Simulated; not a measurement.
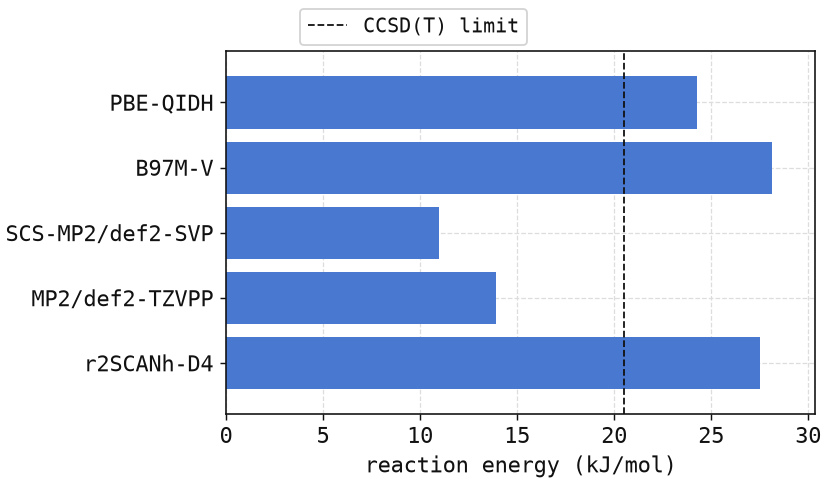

Electronic reaction energy of GeSiH₆O ([OH][GeH2][SiH3]) + CH₃Cl (CCl) → CH₅ClGeO ([OH][GeH2][CH2]Cl) + SiH₄ ([SiH4]) (SMILES in brackets) at several levels (functionals in def2-TZVPP unless a basis is named), isolated molecules at PBE0-D4 triple-zeta geometries, minima by their frequencies, no zero-point or thermal terms. The line is frozen-core CCSD(T) at the basis limit (MP2 extrapolated from triple and quadruple zeta, plus CCSD(T) less MP2 in a smaller set). PBE-QIDH holds a correlation term that converges slowly with the basis, so part of the distance to the limit is basis error. No dispersion term is added to PBE-QIDH. The distance of SCS-MP2/def2-SVP and MP2/def2-TZVPP to the limit includes basis error.

**Which level comes closest to the line (CCSD(T) limit), and which misses most?**

Closest PBE-QIDH (24.3 kJ/mol), against 20.5 kJ/mol; farthest SCS-MP2/def2-SVP (10.9 kJ/mol).

**What range do the values span, the line included?**

From 10.9 kJ/mol (SCS-MP2/def2-SVP) to 28.1 kJ/mol (B97M-V).

Caveats: no scalar relativity up to krypton; outer-core shells are correlated without core-valence functions, which makes the correlated values less sure; one conformer of each flexible molecule.
